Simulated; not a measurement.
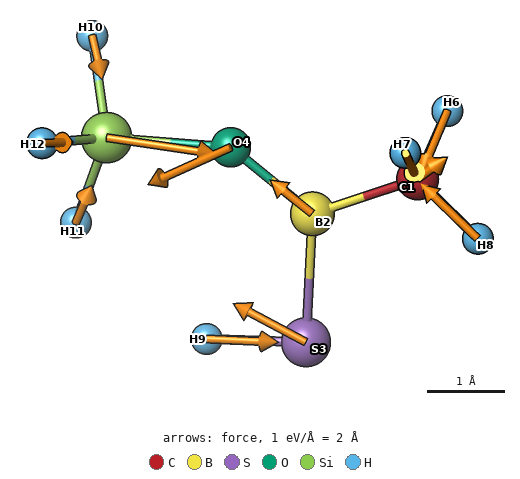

Starting geometry of CH₇BOSSi with the computed forces as orange arrows. The picture is a ball-and-stick view, seen at a tilt.

The start comes from PBE-D4/def2-SVP.

Level of theory: RKS PBE0-D4/def2-TZVP.

Input
```yaml
crystal:
  periodic: [false, false, false]
  atoms:
    - {symbol: C, position_ang: [-1.757136, -0.255982, 1.250110]}
    - {symbol: B, position_ang: [-0.458239, -0.471049, 0.383346]}
    - {symbol: S, position_ang: [0.154441, -2.185121, 0.174179]}
    - {symbol: O, position_ang: [0.160795, 0.620804, -0.170025]}
    - {symbol: Si, position_ang: [1.457702, 1.057144, -1.145249]}
    - {symbol: H, position_ang: [-1.508583, 0.365072, 2.137810]}
    - {symbol: H, position_ang: [-2.508246, 0.321894, 0.670986]}
    - {symbol: H, position_ang: [-2.228919, -1.191746, 1.604992]}
    - {symbol: H, position_ang: [1.254422, -1.907062, -0.582704]}
    - {symbol: H, position_ang: [2.149919, 2.214884, -0.491661]}
    - {symbol: H, position_ang: [2.430143, -0.083413, -1.306445]}
    - {symbol: H, position_ang: [0.930900, 1.459375, -2.491339]}
basis:
  gaussian: {orbitals: def2-TZVP}
hamiltonian: {xc: pbe0, dispersion: d4}
relax: {f_tol: 0.005, max_steps: 150}
```

Launched with:
```bash
dft run in.yaml --threads 4 --pin off --events-out ev --progress --plain --max-ram 10444MiB
```

**What follows when this structure is relaxed?**

It isn't relaxed: the largest force vector, on Si5, is 0.75 eV/Å. The final displacements follow the starting forces only in part (cosine between the two patterns 0.42). Over 9 geometry steps the energy falls by 0.058 eV. Largest force component: 0.56 eV/Å at the start, 0.0041 eV/Å at the end. The forces were under the threshold at step 6 (counted from 0), but the run went on from there. The largest moves after the best rigid fit, 0.064 Å, are those of H6, H8 and H12. By element the largest moves are H 0.064 Å, S 0.051 Å, Si 0.037 Å, O 0.036 Å, C 0.025 Å, B 0.018 Å. Among the contacts that change: O4–Si5 1.680 → 1.642 Å, S3–H9 1.364 → 1.344 Å, Si5–H11 1.507 → 1.488 Å, Si5–H10 1.499 → 1.481 Å.

The PBE0-D4/def2-TZVP relaxation behind this (12 atoms in its input) took 42 s of wall time on 4 threads of Arm Neoverse V1. The host was shared, and the program was a development build.
